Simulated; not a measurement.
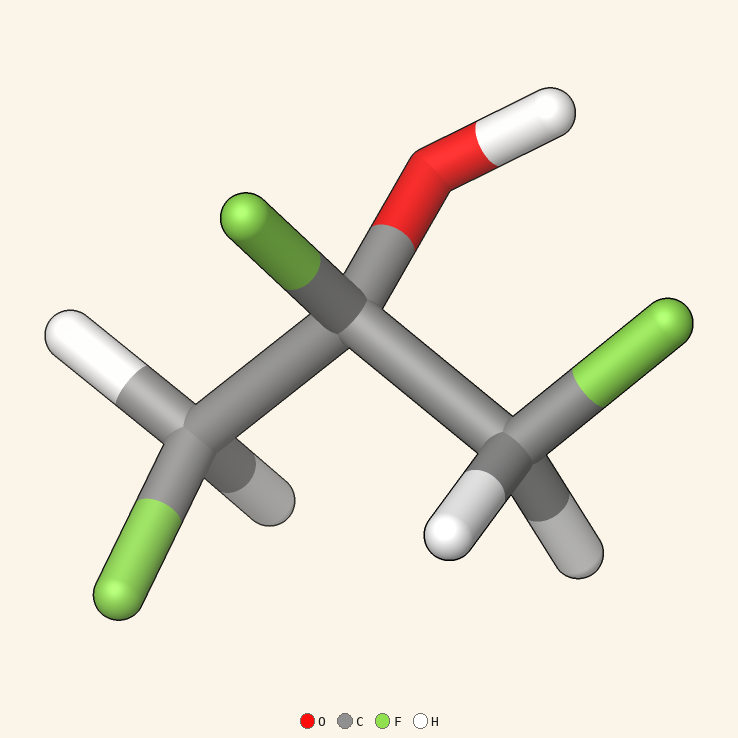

(Drawn from a calculation with the program.)

A stick model of a molecule. Every bond is drawn as one stick, whatever its order.

Identify the structure.

It has 12 atoms: 3 carbon, 5 hydrogen, 3 fluorine and 1 oxygen (C3H5F3O). Its SMILES string is `OC(F)(CF)CF`. It has no ring. Among its groups: alcohol, C–F bond. This geometry has C1 symmetry. Coordination: 1 O bent; 3 C tetrahedral.

A run of the PBE0-D4/def2-TZVP relaxation behind this (12 atoms in its input) needed 33 s of wall time on 4 threads of Arm Neoverse V2. The host was shared with other jobs. The program was a development build.
